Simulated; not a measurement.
## Geometry relaxation of AlGa$_{2}$Sb$_{3}$ (part 1 of 2)

The run: geometry relaxation of AlGa$_{2}$Sb$_{3}$ (Imm2, 6 atoms in the cell). Method and program: DFT, r2SCAN, plane waves, PAW, no spin polarisation.

The structure was built on a prototype by a generator; it need not be a known phase. The geometry comes from this level: PBE. Figures and captions count atoms from 1; the log counts them from 0 in places.

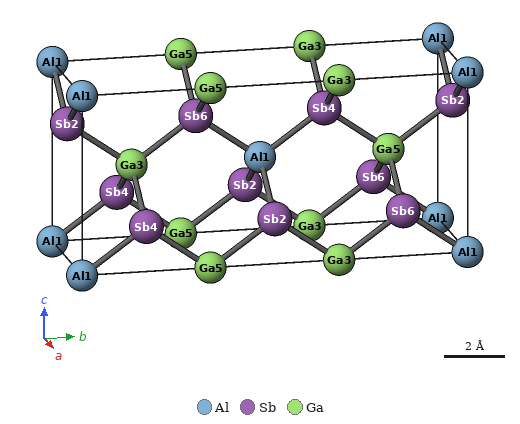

Figure 1. The starting structure (ball-and-stick view of the cell 2 times as large as that of the calculation, set on its symmetry axes, seen slightly off an axis; atoms are numbered from 1 in the order of the input). An atom can appear more than once, as a periodic image. Near neighbours in the periodic cell (some may lie outside the picture): Al has 4 Sb at 2.69 to 2.70 Å; Sb has 2 Al at 2.69 Å and 2 Ga at 2.69 Å; Ga has 4 Sb at 2.69 Å; Sb has 1 Al at 2.70 Å and 3 Ga at 2.69 Å.

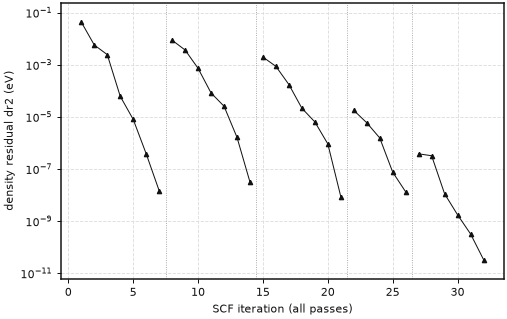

Figure 2. Convergence of the self-consistent field: density residual dr2 against the SCF iteration. The dotted lines part the SCF passes of the relaxation: geometry steps, rejected trials and re-solves on a re-selected basis. The 5 passes take 5 to 7 iterations each, 32 in all.

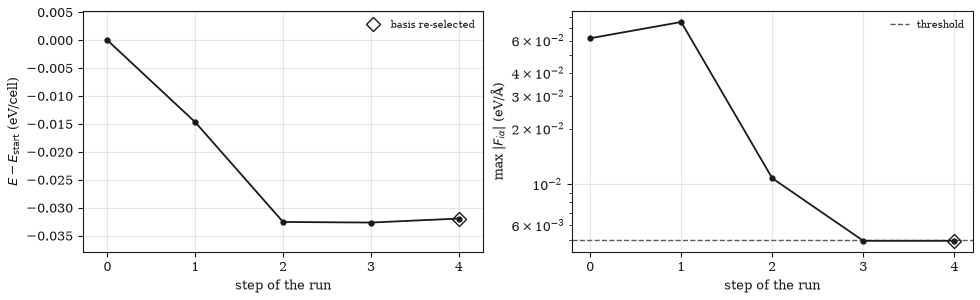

Figure 3. Progress of the relaxation, step by step (the first geometry is step 0 here and step 1 in the log).

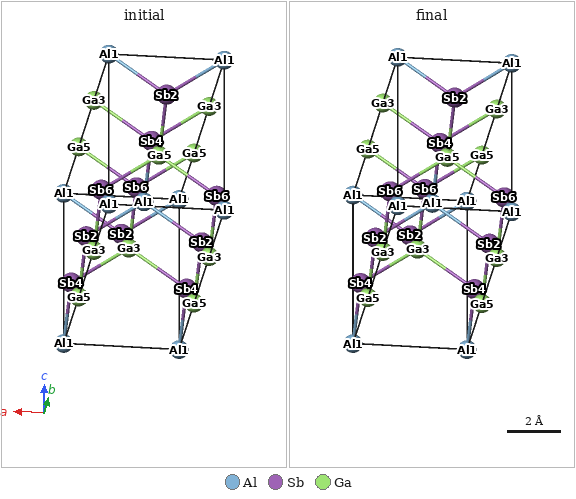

Figure 4. Before (left) and after (right) the relaxation, at one scale (ball-and-stick view of the cell 2 times as large as that of the calculation, set on its symmetry axes, seen at an oblique angle). After 3 geometry steps the energy has fallen by 32.6 meV per cell of the calculation. Largest force component: 0.062 eV/Å at the start, 0.005 eV/Å at the end. The pressure goes from −1.65 to −0.01 GPa. The largest move relative to the cell is that of Sb2, 0.010 Å. Largest moves by element: Sb 0.010 Å, Ga 0.003 Å, Al 0.001 Å. Cell: a 4.403 → 4.353 Å (−1.1 %), b 13.187 → 13.044 Å (−1.1 %), c 6.207 → 6.141 Å (−1.1 %). Volume −3.2 %. Among the contacts that change: Ga3–Sb4 2.691 → 2.660 Å, Al1–Sb2 2.693 → 2.668 Å, Al1–Sb4 2.696 → 2.675 Å. The space group stays Imm2 (No. 44). A last SCF at the same geometry on a re-selected plane-wave basis shifts the energy by +0.7 meV per cell of the calculation. (Atoms are counted from 1 in the order of the input.)

These pictures come from the run below.

Input file
```yaml
crystal:
  lattice:
    - [-2.201495867, 6.5934468632, 3.103396768]
    - [2.201495867, -6.5934468632, 3.103396768]
    - [2.201495867, 6.5934468632, -3.103396768]
  atoms:
    - { symbol: Al, position: [-0.0006421578, -0.0006421578, 0.0] }
    - { symbol: Sb, position: [0.7495767218, 0.2495767218, 0.5] }
    - { symbol: Ga, position: [0.6668711744, -2.74076e-05, 0.666898582] }
    - { symbol: Sb, position: [0.4173801419, 0.2505601257, 0.1668200162] }
    - { symbol: Ga, position: [0.3330740104, -2.74076e-05, 0.333101418] }
    - { symbol: Sb, position: [0.0837401094, 0.2505601257, 0.8331799838] }
kpoints:
  mp_grid: { grid: [6, 6, 6] }
hamiltonian:
  xc: r2scan
scf:
  occupations: { method: fermi_dirac, width: 0.02 }
relax:
  f_tol: 0.005
  cell: {}
```

Launched with:
```bash
dft run input.yaml --threads 4 --pin off --max-ram 6451MiB --backend cpu --events-out ev --progress --plain --runs-dir out
```

Output
```
basis.fft_grid_basis auto: the FFT boxes are laid along the combinations [[1, 1, 0], [0, 1, 1], [0, 0, 1]] of the cell's own vectors, 6.207, 4.403 and 7.613 Å long. The dense box has 48×36×60 points. Along the cell's own vectors, as sized, it would have 60×60×60, 2.08 times as many. Of the 4 symmetry operations that the crystal satisfies within crystal.symmetry.tolerance (time reversal apart; of a slab, those that keep its plane) the dense box along the cell's own vectors carries 4, and the one as laid loses 3 of those. basis.fft_grid_basis: typed keeps the cell's own vectors: state it where this run's energies or levels are differenced outside the engine with another run's, or held beside a run that keeps those vectors.
Engine: dft, aarch64-unknown-linux-gnu
Pseudopotentials: kind: paw
Pseudopotential: Al, paw, valence charge 3, recommended cutoff 500 eV (meta_gga), Al.paw
Pseudopotential: Sb, paw, valence charge 15, recommended cutoff 500 eV (meta_gga), Sb.paw
Pseudopotential: Ga, paw, valence charge 13, recommended cutoff 500 eV (meta_gga), Ga.paw
Functional definition: r2SCAN
  parameter k0 = 0.174
  parameter k1 = 0.065
  parameter a1 = 4.9479
  exchange = r2scan_x(k0 = k0, k1 = k1, a1 = a1)
  correlation = r2scan_c
Crystal: 6 atoms, lattice volume = 180.189 Å³
Basis set: ecut = 500 eV, 4503 PW (Γ), FFT grids on a1+a2, a2+a3, a3, exchange–correlation on 192×144×240 points (64 copies of the dense FFT grid, shifted against one another)
Bands: 45, of which v1, the nominal top of the filled ones, is band 37 counted from 1 (36 counted from 0)
Symmetry: 4 space group operations
Space group: Imm2 (ITA 44), of the structure as read, at distance tolerance 5.6e-5 Å
k-points: 46 of 216 (time reversal used)
Non-local potential: Al, projectors of the file, l = 0: 2, l = 1: 2, l = 2: 1
Non-local potential: Sb, projectors of the file, l = 0: 2, l = 1: 2, l = 2: 2, l = 3: 2
Non-local potential: Ga, projectors of the file, l = 0: 2, l = 1: 2, l = 2: 3, l = 3: 1
PAW form: soft (Blöchl's): semilocal exchange-correlation on the pseudo side does not see the compensation charge
PAW frozen core: Al, regenerated for the run's functional (the file was generated under x = pbe(κ = 0.804, μ = 0.2195149727645171), c = pbe(β = 0.06672455060314922))
PAW frozen core: Sb, regenerated for the run's functional (the file was generated under x = pbe(κ = 0.804, μ = 0.2195149727645171), c = pbe(β = 0.06672455060314922))
PAW frozen core: Ga, regenerated for the run's functional (the file was generated under x = pbe(κ = 0.804, μ = 0.2195149727645171), c = pbe(β = 0.06672455060314922))
PAW one-centre angular grid: Al, 302 points (default); XC on 160 Gauss nodes
PAW one-centre angular grid: Sb, 590 points (default); XC on 160 Gauss nodes
PAW one-centre angular grid: Ga, 590 points (default); XC on 160 Gauss nodes
Initial density: superposition of atomic densities (neutral atoms: chi_scale 0, normalization atom), corrected by the library's trained network
Initial wavefunctions: pseudopotential atomic-orbital guess
Functional: x = r2scan, c = r2scan; τ floored in thin density (d = 2e-4 eV/Å³)
SCF iter   1: F=—  HF=-27619.720772 eV  |F-HF|=—  |Δ(HF+E_count)|=         —  Δρ=6.60e-3  dr2=4.33e-2  dr2_τ=1.09e-2  ethr=1.77e-3  ⟨swp⟩=8.3  Hψ=8696  notcnv=0  defer=2
preconditioner: auto → Resta (q_TF=auto, 2.352 Å⁻¹)  ε∞=3.0  [insulator: Δε(μ)=0.582 eV  Ē_g=13.090 eV  σ=0.020 eV  W_gap=1.00  n_scr=38 (ndim 8)  ℏωp=18.3 eV  f_vac=0.073  D(μ)=0.00/eV (n_scr^D=0)  ε∞_Penn≈3.0]
SCF iter   2: F=—  HF=-27619.745274 eV  |F-HF|=—  |Δ(HF+E_count)|=   2.45e-2  Δρ=2.11e-3  dr2=5.73e-3  dr2_τ=9.81e-5  ethr=5.85e-5  ⟨swp⟩=3.0  Hψ=3933  notcnv=0  defer=107
SCF iter   3: F=—  HF=-27619.744509 eV  |F-HF|=—  |Δ(HF+E_count)|=   7.66e-4  Δρ=1.56e-3  dr2=2.45e-3  dr2_τ=2.68e-5  ethr=7.75e-6  ⟨swp⟩=2.0  Hψ=3212  notcnv=0  defer=61
automatic band count: iteration 3 solves 44 bands in place of 45: the levels show a gap, and the empty bands left out lie too high to hold charge; the band table lists the bands solved (type scf.n_extra_bands for more)
SCF iter   4: F=—  HF=-27619.744490 eV  |F-HF|=—  |Δ(HF+E_count)|=   1.87e-5  Δρ=1.82e-4  dr2=6.16e-5  dr2_τ=1.68e-6  ethr=3.31e-6  ⟨swp⟩=2.0  Hψ=2623  notcnv=0  defer=61
SCF iter   5: F=—  HF=-27619.744488 eV  |F-HF|=—  |Δ(HF+E_count)|=   2.04e-6  Δρ=5.96e-5  dr2=8.03e-6  dr2_τ=1.65e-7  ethr=8.33e-8  ⟨swp⟩=2.0  Hψ=2547  notcnv=0  defer=61
SCF iter   6: F=—  HF=-27619.744492 eV  |F-HF|=—  |Δ(HF+E_count)|=   4.17e-6  Δρ=1.27e-5  dr2=3.85e-7  dr2_τ=6.83e-9  ethr=1.09e-8  ⟨swp⟩=2.0  Hψ=2515  notcnv=0  defer=61
SCF iter   7: F=-27619.744492 eV  HF=-27619.744492 eV  |F-HF|=1.34e-8  |Δ(HF+E_count)|=   2.60e-7  Δρ=3.11e-6  dr2=1.47e-8  dr2_τ=3.77e-10  ethr=1.35e-10  ⟨swp⟩=5.0  Hψ=7027  notcnv=0
SCF 1 converged in 7 iterations: F = -27619.744492 eV  dr2 = 1.47e-8
  greatest PAW one-centre occupation: 0.994 electrons in one spin orbital (limit 2), on the Ga atom at site 4 (counted from 0), in its partial waves of l = 2
relax step   1: F+E_penalty+E_count = -27619.74449242 eV  Δ(F+E_penalty+E_count) = +0.000e0 eV  max|allowed force component| = 6.171e-2 eV/Å  Δτ_max = 0.0000 Å  P = -1.654 GPa  Ω = 180.189 Å³  (7 SCF iters, dr2 threshold 1.00e-7 eV, accepted)
Crystal: 6 atoms, lattice volume = 170.143 Å³
Basis set: ecut = 500 eV, 4339 PW (Γ), FFT grids on a1+a2, a2+a3, a3, exchange–correlation on 192×144×240 points (64 copies of the dense FFT grid, shifted against one another)
Initial density: handed on by an earlier stage of this run
Initial wavefunctions: those handed on with the density
iter 1 solved again at ethr=1.18e-5 eV; its pass at ethr=3.10e-3 eV (dr2=8.72e-3 eV) is discarded
SCF iter   1: F=—  HF=-27619.662883 eV  |F-HF|=—  |Δ(HF+E_count)|=         —  Δρ=1.84e-3  dr2=8.73e-3  dr2_τ=4.67e-2  ethr=1.18e-5  ⟨swp⟩=2.5  Hψ=10291  notcnv=0
automatic band count: iteration 1 solves 42 bands in place of 45: the levels show a gap, and the empty bands left out lie too high to hold charge; the band table lists the bands solved (type scf.n_extra_bands for more)
preconditioner: auto → Resta (q_TF=auto, 2.375 Å⁻¹)  ε∞=3.3  [insulator: Δε(μ)=0.924 eV  Ē_g=12.490 eV  σ=0.020 eV  W_gap=1.00  n_scr=38 (ndim 8)  ℏωp=18.9 eV  f_vac=0.037  D(μ)=0.00/eV (n_scr^D=0)  ε∞_Penn≈3.3]
SCF iter   2: F=—  HF=-27619.758592 eV  |F-HF|=—  |Δ(HF+E_count)|=   9.57e-2  Δρ=1.35e-3  dr2=3.68e-3  dr2_τ=2.53e-5  ethr=1.18e-5  ⟨swp⟩=4.1  Hψ=4994  notcnv=0
SCF iter   3: F=—  HF=-27619.759350 eV  |F-HF|=—  |Δ(HF+E_count)|=   7.58e-4  Δρ=4.67e-4  dr2=7.28e-4  dr2_τ=1.08e-5  ethr=4.97e-6  ⟨swp⟩=2.1  Hψ=3170  notcnv=0
SCF iter   4: F=—  HF=-27619.759171 eV  |F-HF|=—  |Δ(HF+E_count)|=   1.79e-4  Δρ=3.14e-4  dr2=8.28e-5  dr2_τ=2.34e-6  ethr=9.84e-7  ⟨swp⟩=2.0  Hψ=2944  notcnv=0
SCF iter   5: F=—  HF=-27619.759150 eV  |F-HF|=—  |Δ(HF+E_count)|=   2.11e-5  Δρ=1.36e-4  dr2=2.57e-5  dr2_τ=1.60e-7  ethr=1.12e-7  ⟨swp⟩=2.0  Hψ=2436  notcnv=0
SCF iter   6: F=—  HF=-27619.759159 eV  |F-HF|=—  |Δ(HF+E_count)|=   8.52e-6  Δρ=3.65e-5  dr2=1.64e-6  dr2_τ=3.12e-8  ethr=3.47e-8  ⟨swp⟩=2.0  Hψ=2828  notcnv=0
SCF iter   7: F=-27619.759160 eV  HF=-27619.759160 eV  |F-HF|=8.79e-9  |Δ(HF+E_count)|=   8.12e-7  Δρ=4.80e-6  dr2=3.15e-8  dr2_τ=2.62e-9  ethr=8.11e-10  ⟨swp⟩=5.0  Hψ=6893  notcnv=0
SCF 2 converged in 7 iterations: F = -27619.759160 eV  dr2 = 3.15e-8
  greatest PAW one-centre occupation: 0.993 electrons in one spin orbital (limit 2), on the Ga atom at site 2 (counted from 0), in its partial waves of l = 2
relax step   2: F+E_penalty+E_count = -27619.75915971 eV  Δ(F+E_penalty+E_count) = -1.467e-2 eV  max|allowed force component| = 7.555e-2 eV/Å  Δτ_max = 0.0188 Å  P = +1.397 GPa  Ω = 170.143 Å³  energy of the carried Pulay correction = +1.363e-3 eV  (7 SCF iters, dr2 threshold 6.00e-7 eV, accepted)
Crystal: 6 atoms, lattice volume = 174.596 Å³
Basis set: ecut = 500 eV, 4427 PW (Γ), FFT grids on a1+a2, a2+a3, a3, exchange–correlation on 192×144×240 points (64 copies of the dense FFT grid, shifted against one another)
iter 1 solved again at ethr=2.70e-6 eV; its pass at ethr=3.10e-3 eV (dr2=2.00e-3 eV) is discarded
```

Cost: the r2SCAN relaxation behind this (6 atoms in its input) took 75 s on 4 threads of Arm Neoverse V2, with a peak memory of 1 GiB. The host was shared, so the time is rough. The program was a development build.
